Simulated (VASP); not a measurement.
# Geometry relaxation of BeZn₂Te₃ (part 1 of 4)

BeZn₂Te₃ (P-6m2, 6 atoms in the cell), computed with Kohn-Sham DFT of a periodic cell, PBE, VASP PAW PBE potentials, recommended, no spin polarisation (VASP 6.6.1).

The structure was built on a prototype by a generator; it need not be a known phase. The run did not end well.

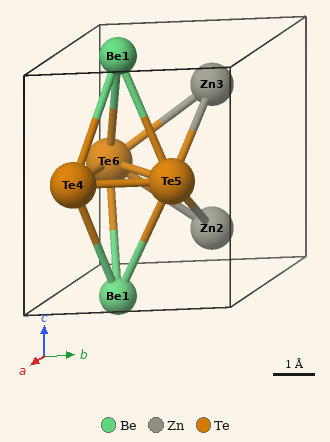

*The starting structure (ball-and-stick view of the cell of the calculation, seen slightly off an axis; atoms are numbered from 1 in the order of the input). An atom can appear more than once, as a periodic image.*

INCAR
```
SYSTEM = BeZn2Te3
PREC     = Normal         ! precision mode
ENCUT    = 520            ! plane-wave cutoff, eV
EDIFF    = 1E-4           ! SCF threshold, eV
ISMEAR   = 0              ! smearing method
SIGMA    = 0.15           ! smearing width, eV
LREAL    = .FALSE.        ! projectors in reciprocal space
LASPH    = .TRUE.         ! aspherical terms in the spheres
NELM     = 60             ! most SCF steps
ALGO     = Fast           ! electronic algorithm
ISIF     = 3              ! what is computed and relaxed
LWAVE    = .FALSE.        ! write WAVECAR
LCHARG   = .FALSE.        ! write CHGCAR
GGA      = PE             ! functional
IBRION   = 2              ! ionic algorithm
NSW      = 24             ! ionic steps
EDIFFG   = -0.08          ! ionic threshold
```

KPOINTS
```
regular mesh
0
G
  3 3 3
  0 0 0
```

POSCAR
```
BeZn2Te3
1.0
    5.1845601300      0.0000000000      0.0000000000
   -2.5922800600      4.4899607800      0.0000000000
    0.0000000000      0.0000000000      6.1739293700
Be Zn Te
1 2 3
Direct
    0.6666666700      0.3333333300      0.0000000000
    0.3333333300      0.6666666700      0.2003121100
    0.3333333300      0.6666666700      0.7996878900
    0.8258482400      0.1741517600      0.5000000000
    0.8258482400      0.6516964700      0.5000000000
    0.3483035300      0.1741517600      0.5000000000
```

Machine: 1 thread of AMD EPYC (Zen 5), 176 GiB of memory available, shared host.

Launch command:
```bash
cat potpaw_PBE.64/Be/POTCAR potpaw_PBE.64/Zn/POTCAR potpaw_PBE.64/Te/POTCAR > POTCAR
mpirun -np 1 vasp_std > vasp.out
```

OSZICAR
```
N       E                     dE             d eps       ncg     rms          rms(c)
DAV:   1     0.282406083579E+03    0.28241E+03   -0.18929E+04   312   0.169E+03
DAV:   2     0.216928178221E+02   -0.26071E+03   -0.25661E+03   332   0.357E+02
DAV:   3    -0.456842774882E+01   -0.26261E+02   -0.25893E+02   404   0.108E+02
DAV:   4    -0.548871801546E+01   -0.92029E+00   -0.91390E+00   408   0.158E+01
DAV:   5    -0.551046672169E+01   -0.21749E-01   -0.21583E-01   438   0.245E+00    0.254E+01
RMM:   6    -0.528134728432E+01    0.22912E+00   -0.63726E-01   314   0.573E+00    0.165E+01
RMM:   7    -0.526999537661E+01    0.11352E-01   -0.20542E-01   321   0.247E+00    0.447E-01
RMM:   8    -0.526797834580E+01    0.20170E-02   -0.38306E-02   318   0.166E+00    0.171E-01
RMM:   9    -0.526757214320E+01    0.40620E-03   -0.83807E-03   323   0.669E-01    0.125E-01
RMM:  10    -0.526759665268E+01   -0.24509E-04   -0.23964E-03   319   0.268E-01    0.387E-02
RMM:  11    -0.526764309827E+01   -0.46446E-04   -0.92800E-04   254   0.146E-01
   1 F= -.52676431E+01 E0= -.52443878E+01  d E =-.526764E+01
       N       E                     dE             d eps       ncg     rms          rms(c)
DAV:   1    -0.740492638699E+02   -0.68782E+02   -0.18021E+03   326   0.758E+02    0.752E+01
RMM:   2    -0.248918455297E+02    0.49157E+02   -0.22067E+02   312   0.136E+02    0.315E+01
RMM:   3    -0.148302736394E+02    0.10062E+02   -0.44945E+01   312   0.663E+01    0.259E+01
RMM:   4    -0.106246017832E+02    0.42057E+01   -0.58358E+00   314   0.177E+01    0.858E+00
RMM:   5    -0.945111417994E+01    0.11735E+01   -0.31580E+00   321   0.142E+01    0.223E+00
RMM:   6    -0.942132800527E+01    0.29786E-01   -0.42476E-01   339   0.453E+00    0.128E+00
RMM:   7    -0.942625976556E+01   -0.49318E-02   -0.65163E-02   355   0.171E+00    0.992E-01
RMM:   8    -0.942490288745E+01    0.13569E-02   -0.24588E-02   322   0.111E+00    0.402E-01
RMM:   9    -0.942648466886E+01   -0.15818E-02   -0.54108E-03   320   0.531E-01    0.592E-02
RMM:  10    -0.942680350166E+01   -0.31883E-03   -0.18143E-03   317   0.306E-01    0.630E-02
RMM:  11    -0.942686354295E+01   -0.60041E-04   -0.52305E-04   260   0.196E-01
   2 F= -.94268635E+01 E0= -.93714260E+01  d E =-.415922E+01
       N       E                     dE             d eps       ncg     rms          rms(c)
DAV:   1    -0.289580087858E+02   -0.19531E+02   -0.26260E+02   336   0.128E+02    0.533E+01
RMM:   2    -0.376857537745E+02   -0.87277E+01   -0.55401E+02   402   0.235E+02    0.374E+01
RMM:   3    -0.143524023541E+02    0.23333E+02   -0.52414E+01   312   0.556E+01    0.121E+01
RMM:   4    -0.931648036821E+01    0.50359E+01   -0.30793E+01   312   0.476E+01    0.732E+00
RMM:   5    -0.956910256370E+01   -0.25262E+00   -0.16755E+00   325   0.672E+00    0.382E+00
RMM:   6    -0.951702223053E+01    0.52080E-01   -0.56404E-01   327   0.482E+00    0.158E+00
RMM:   7    -0.946129273112E+01    0.55729E-01   -0.27176E-01   329   0.431E+00    0.953E-01
RMM:   8    -0.947442297841E+01   -0.13130E-01   -0.19527E-01   321   0.402E+00    0.890E-01
RMM:   9    -0.946167349952E+01    0.12749E-01   -0.50450E-02   315   0.196E+00    0.357E-01
RMM:  10    -0.946195659847E+01   -0.28310E-03   -0.51543E-03   348   0.353E-01    0.268E-01
RMM:  11    -0.946164161711E+01    0.31498E-03   -0.13274E-03   292   0.302E-01    0.117E-01
RMM:  12    -0.946163183276E+01    0.97843E-05   -0.56293E-04   260   0.185E-01
   3 F= -.94616318E+01 E0= -.94070271E+01  d E =-.419399E+01
       N       E                     dE             d eps       ncg     rms          rms(c)
DAV:   1    -0.144982950265E+02   -0.50367E+01   -0.10108E+02   346   0.116E+02    0.167E+01
RMM:   2    -0.103607859181E+02    0.41375E+01   -0.16214E+01   312   0.399E+01    0.638E+00
RMM:   3    -0.973093506560E+01    0.62985E+00   -0.10626E+00   314   0.867E+00    0.336E+00
RMM:   4    -0.953613445881E+01    0.19480E+00   -0.25631E-01   314   0.354E+00    0.101E+00
RMM:   5    -0.952019029064E+01    0.15944E-01   -0.93904E-02   322   0.203E+00    0.494E-01
RMM:   6    -0.951905063542E+01    0.11397E-02   -0.21491E-02   335   0.134E+00    0.321E-01
RMM:   7    -0.951925546561E+01   -0.20483E-03   -0.30922E-03   324   0.447E-01    0.153E-01
RMM:   8    -0.951924389831E+01    0.11567E-04   -0.30194E-03   300   0.426E-01    0.596E-02
RMM:   9    -0.951919232502E+01    0.51573E-04   -0.62217E-04   252   0.224E-01
   4 F= -.95191923E+01 E0= -.94583222E+01  d E =-.425155E+01
       N       E                     dE             d eps       ncg     rms          rms(c)
DAV:   1    -0.968467156764E+01   -0.16543E+00   -0.27704E+00   354   0.159E+01    0.284E+00
RMM:   2    -0.955318904327E+01    0.13148E+00   -0.71504E-01   313   0.751E+00    0.100E+00
RMM:   3    -0.953668454615E+01    0.16504E-01   -0.33696E-02   314   0.150E+00    0.516E-01
RMM:   4    -0.953171587457E+01    0.49687E-02   -0.12586E-02   315   0.713E-01    0.199E-01
RMM:   5    -0.953117412241E+01    0.54175E-03   -0.31999E-03   329   0.503E-01    0.107E-01
RMM:   6    -0.953112568188E+01    0.48441E-04   -0.61507E-04   263   0.160E-01
   5 F= -.95311257E+01 E0= -.94693307E+01  d E =-.426348E+01
       N       E                     dE             d eps       ncg     rms          rms(c)
DAV:   1    -0.101865542255E+02   -0.65538E+00   -0.21371E+01   312   0.296E+01    0.506E+00
RMM:   2    -0.997344848964E+01    0.21311E+00   -0.77904E-01   313   0.645E+00    0.248E+00
RMM:   3    -0.988343576256E+01    0.90013E-01   -0.17170E-01   320   0.270E+00    0.117E+00
RMM:   4    -0.985890820371E+01    0.24528E-01   -0.68289E-02   320   0.161E+00    0.372E-01
RMM:   5    -0.985902984421E+01   -0.12164E-03   -0.12105E-02   343   0.725E-01    0.183E-01
RMM:   6    -0.985917116886E+01   -0.14132E-03   -0.27915E-03   345   0.368E-01    0.735E-02
RMM:   7    -0.985923265125E+01   -0.61482E-04   -0.61566E-04   255   0.185E-01
   6 F= -.98592327E+01 E0= -.98046399E+01  d E =-.328107E+00
       N       E                     dE             d eps       ncg     rms          rms(c)
DAV:   1    -0.139565440747E+02   -0.40974E+01   -0.19373E+02   312   0.923E+01    0.137E+01
RMM:   2    -0.118333164259E+02    0.21232E+01   -0.88877E+00   314   0.249E+01    0.757E+00
RMM:   3    -0.109159920722E+02    0.91732E+00   -0.16940E+00   315   0.868E+00    0.335E+00
RMM:   4    -0.107573333970E+02    0.15866E+00   -0.63205E-01   316   0.509E+00    0.912E-01
RMM:   5    -0.107593874340E+02   -0.20540E-02   -0.10260E-01   344   0.217E+00    0.535E-01
RMM:   6    -0.107600687447E+02   -0.68131E-03   -0.24023E-02   344   0.104E+00    0.157E-01
RMM:   7    -0.107605812363E+02   -0.51249E-03   -0.55032E-03   331   0.509E-01    0.668E-02
RMM:   8    -0.107607557098E+02   -0.17447E-03   -0.12204E-03   289   0.228E-01    0.253E-02
RMM:   9    -0.107608329016E+02   -0.77192E-04   -0.35358E-04   202   0.112E-01
   7 F= -.10760833E+02 E0= -.10734403E+02  d E =-.122971E+01
       N       E                     dE             d eps       ncg     rms          rms(c)
DAV:   1    -0.258553440116E+02   -0.15095E+02   -0.85791E+02   312   0.210E+02    0.430E+01
RMM:   2    -0.168427465488E+02    0.90126E+01   -0.60045E+01   313   0.674E+01    0.175E+01
RMM:   3    -0.131252612893E+02    0.37175E+01   -0.85127E+00   315   0.177E+01    0.133E+01
RMM:   4    -0.119042600872E+02    0.12210E+01   -0.21417E+00   322   0.102E+01    0.612E+00
RMM:   5    -0.116992016861E+02    0.20506E+00   -0.95371E-01   324   0.696E+00    0.831E-01
RMM:   6    -0.117129262761E+02   -0.13725E-01   -0.20938E-01   346   0.279E+00    0.773E-01
RMM:   7    -0.117157487178E+02   -0.28224E-02   -0.40307E-02   333   0.121E+00    0.364E-01
RMM:   8    -0.117169304613E+02   -0.11817E-02   -0.93163E-03   344   0.612E-01    0.169E-01
RMM:   9    -0.117173281963E+02   -0.39774E-03   -0.37138E-03   316   0.351E-01    0.352E-02
RMM:  10    -0.117174569769E+02   -0.12878E-03   -0.11435E-03   247   0.145E-01    0.442E-02
RMM:  11    -0.117175198128E+02   -0.62836E-04   -0.49441E-04   194   0.801E-02
   8 F= -.11717520E+02 E0= -.11706189E+02  d E =-.218639E+01
       N       E                     dE             d eps       ncg     rms          rms(c)
DAV:   1    -0.160413654871E+02   -0.43239E+01   -0.16324E+02   348   0.852E+01    0.129E+01
RMM:   2    -0.126921447749E+02    0.33492E+01   -0.58713E+00   312   0.180E+01    0.656E+00
RMM:   3    -0.117071007629E+02    0.98504E+00   -0.26284E+00   316   0.809E+00    0.263E+00
RMM:   4    -0.116004975744E+02    0.10660E+00   -0.35795E-01   320   0.311E+00    0.161E+00
RMM:   5    -0.115748636571E+02    0.25634E-01   -0.13484E-01   321   0.208E+00    0.480E-01
RMM:   6    -0.115709704643E+02    0.38932E-02   -0.38418E-02   323   0.106E+00    0.318E-01
RMM:   7    -0.115701154099E+02    0.85505E-03   -0.65116E-03   324   0.437E-01    0.108E-01
RMM:   8    -0.115703135502E+02   -0.19814E-03   -0.19480E-03   300   0.222E-01    0.514E-02
RMM:   9    -0.115703481753E+02   -0.34625E-04   -0.30546E-04   205   0.101E-01
   9 F= -.11570348E+02 E0= -.11541445E+02  d E =-.203922E+01
       N       E                     dE             d eps       ncg     rms          rms(c)
DAV:   1    -0.125876738931E+02   -0.10174E+01   -0.32802E+01   344   0.351E+01    0.559E+00
RMM:   2    -0.119393660021E+02    0.64831E+00   -0.10178E+00   314   0.532E+00    0.319E+00
RMM:   3    -0.117658118691E+02    0.17355E+00   -0.26650E-01   322   0.286E+00    0.143E+00
RMM:   4    -0.117325184006E+02    0.33293E-01   -0.91740E-02   323   0.158E+00    0.355E-01
RMM:   5    -0.117315337561E+02    0.98464E-03   -0.12029E-02   321   0.742E-01    0.916E-02
RMM:   6    -0.117317921386E+02   -0.25838E-03   -0.28833E-03   333   0.329E-01    0.625E-02
RMM:   7    -0.117318412531E+02   -0.49115E-04   -0.53064E-04   244   0.154E-01
  10 F= -.11731841E+02 E0= -.11712842E+02  d E =-.220072E+01
       N       E                     dE             d eps       ncg     rms          rms(c)
DAV:   1    -0.120048704100E+02   -0.27308E+00   -0.12339E+01   320   0.205E+01    0.202E+00
RMM:   2    -0.119259553471E+02    0.78915E-01   -0.19457E-01   312   0.295E+00    0.109E+00
RMM:   3    -0.119057021089E+02    0.20253E-01   -0.40991E-02   319   0.118E+00    0.502E-01
RMM:   4    -0.119018476319E+02    0.38545E-02   -0.14044E-02   324   0.611E-01    0.138E-01
RMM:   5    -0.119017116150E+02    0.13602E-03   -0.18776E-03   303   0.310E-01    0.464E-02
RMM:   6    -0.119017454229E+02   -0.33808E-04   -0.47564E-04   238   0.142E-01
  11 F= -.11901745E+02 E0= -.11886200E+02  d E =-.169904E+00
       N       E                     dE             d eps       ncg     rms          rms(c)
DAV:   1    -0.123124460636E+02   -0.41073E+00   -0.37520E+01   316   0.359E+01    0.368E+00
RMM:   2    -0.120822773766E+02    0.23017E+00   -0.65648E-01   312   0.559E+00    0.195E+00
RMM:   3    -0.120161824508E+02    0.66095E-01   -0.15441E-01   319   0.237E+00    0.835E-01
RMM:   4    -0.120065183176E+02    0.96641E-02   -0.45822E-02   327   0.120E+00    0.268E-01
RMM:   5    -0.120059871949E+02    0.53112E-03   -0.67933E-03   321   0.624E-01    0.125E-01
RMM:   6    -0.120060147196E+02   -0.27525E-04   -0.18184E-03   321   0.310E-01    0.495E-02
RMM:   7    -0.120060294195E+02   -0.14700E-04   -0.28951E-04   206   0.114E-01
  12 F= -.12006029E+02 E0= -.11995555E+02  d E =-.274188E+00
       N       E                     dE             d eps       ncg     rms          rms(c)
DAV:   1    -0.120189239455E+02   -0.12909E-01   -0.11388E+00   350   0.644E+00    0.610E-01
RMM:   2    -0.120116357950E+02    0.72882E-02   -0.20080E-02   313   0.118E+00    0.328E-01
RMM:   3    -0.120091917344E+02    0.24441E-02   -0.81962E-03   316   0.462E-01    0.105E-01
RMM:   4    -0.120091015070E+02    0.90227E-04   -0.13273E-03   303   0.225E-01    0.571E-02
RMM:   5    -0.120090369031E+02    0.64604E-04   -0.31699E-04   213   0.115E-01
  13 F= -.12009037E+02 E0= -.11998000E+02  d E =-.277196E+00
       N       E                     dE             d eps       ncg     rms          rms(c)
DAV:   1    -0.120894093858E+02   -0.80308E-01   -0.87859E-01   318   0.642E+00    0.107E+00
RMM:   2    -0.120657595954E+02    0.23650E-01   -0.73519E-02   314   0.223E+00    0.511E-01
RMM:   3    -0.120601602092E+02    0.55994E-02   -0.10607E-02   313   0.669E-01    0.224E-01
RMM:   4    -0.120593410951E+02    0.81911E-03   -0.34461E-03   319   0.332E-01    0.701E-02
RMM:   5    -0.120593582949E+02   -0.17200E-04   -0.66764E-04   276   0.211E-01
  14 F= -.12059358E+02 E0= -.12047318E+02  d E =-.503214E-01
       N       E                     dE             d eps       ncg     rms          rms(c)
DAV:   1    -0.124523254036E+02   -0.39298E+00   -0.79201E+00   312   0.191E+01    0.325E+00
RMM:   2    -0.122371492605E+02    0.21518E+00   -0.68587E-01   314   0.666E+00    0.154E+00
RMM:   3    -0.121884065742E+02    0.48743E-01   -0.96359E-02   315   0.215E+00    0.695E-01
RMM:   4    -0.121805192401E+02    0.78873E-02   -0.30034E-02   317   0.100E+00    0.221E-01
RMM:   5    -0.121807028761E+02   -0.18364E-03   -0.59102E-03   327   0.615E-01    0.119E-01
RMM:   6    -0.121807865576E+02   -0.83682E-04   -0.15710E-03   325   0.291E-01    0.724E-02
RMM:   7    -0.121807974669E+02   -0.10909E-04   -0.41142E-04   236   0.173E-01
  15 F= -.12180797E+02 E0= -.12163850E+02  d E =-.171761E+00
       N       E                     dE             d eps       ncg     rms          rms(c)
DAV:   1    -0.134273146573E+02   -0.12465E+01   -0.32134E+01   312   0.385E+01    0.687E+00
RMM:   2    -0.125342178259E+02    0.89310E+00   -0.31576E+00   314   0.139E+01    0.316E+00
RMM:   3    -0.123494639778E+02    0.18475E+00   -0.39724E-01   314   0.492E+00    0.152E+00
RMM:   4    -0.123106707782E+02    0.38793E-01   -0.14271E-01   317   0.217E+00    0.459E-01
RMM:   5    -0.123112728105E+02   -0.60203E-03   -0.23906E-02   331   0.125E+00    0.301E-01
RMM:   6    -0.123117453234E+02   -0.47251E-03   -0.54978E-03   330   0.555E-01    0.915E-02
RMM:   7    -0.123117566672E+02   -0.11344E-04   -0.17573E-03   320   0.360E-01    0.468E-02
RMM:   8    -0.123117764575E+02   -0.19790E-04   -0.32295E-04   207   0.117E-01
  16 F= -.12311776E+02 E0= -.12283926E+02  d E =-.302740E+00
       N       E                     dE             d eps       ncg     rms          rms(c)
DAV:   1    -0.124602651993E+02   -0.14851E+00   -0.38161E+00   320   0.139E+01    0.239E+00
RMM:   2    -0.123528979590E+02    0.10737E+00   -0.38025E-01   314   0.512E+00    0.110E+00
RMM:   3    -0.123314260271E+02    0.21472E-01   -0.38219E-02   316   0.142E+00    0.546E-01
RMM:   4    -0.123255617973E+02    0.58642E-02   -0.19323E-02   315   0.779E-01    0.130E-01
RMM:   5    -0.123257058824E+02   -0.14409E-03   -0.27262E-03   332   0.427E-01    0.932E-02
RMM:   6    -0.123257447470E+02   -0.38865E-04   -0.48323E-04   239   0.145E-01
  17 F= -.12325745E+02 E0= -.12295820E+02  d E =-.316708E+00
       N       E                     dE             d eps       ncg     rms          rms(c)
DAV:   1    -0.130638758384E+02   -0.73817E+00   -0.10385E+01   376   0.322E+01    0.582E+00
RMM:   2    -0.124986210927E+02    0.56525E+00   -0.34997E+00   316   0.164E+01    0.187E+00
RMM:   3    -0.124392308877E+02    0.59390E-01   -0.19100E-01   312   0.383E+00    0.973E-01
RMM:   4    -0.124215615169E+02    0.17669E-01   -0.68314E-02   313   0.129E+00    0.338E-01
RMM:   5    -0.124213720279E+02    0.18949E-03   -0.10454E-02   324   0.861E-01    0.274E-01
RMM:   6    -0.124210216646E+02    0.35036E-03   -0.29422E-03   309   0.332E-01    0.102E-01
RMM:   7    -0.124210160330E+02    0.56316E-05   -0.77063E-04   283   0.252E-01
  18 F= -.12421016E+02 E0= -.12391241E+02  d E =-.952713E-01
       N       E                     dE             d eps       ncg     rms          rms(c)
DAV:   1    -0.191561334901E+02   -0.67351E+01   -0.98612E+01   368   0.944E+01    0.207E+01
RMM:   2    -0.136905078812E+02    0.54656E+01   -0.65477E+01   330   0.737E+01    0.803E+00
```

Time and hardware: the PBE cell relaxation behind this (6 atoms in its input) lasted 2.9 min of wall time on one MPI rank of AMD EPYC 9R45 (Zen 5). The machine was shared, so the time is rough.
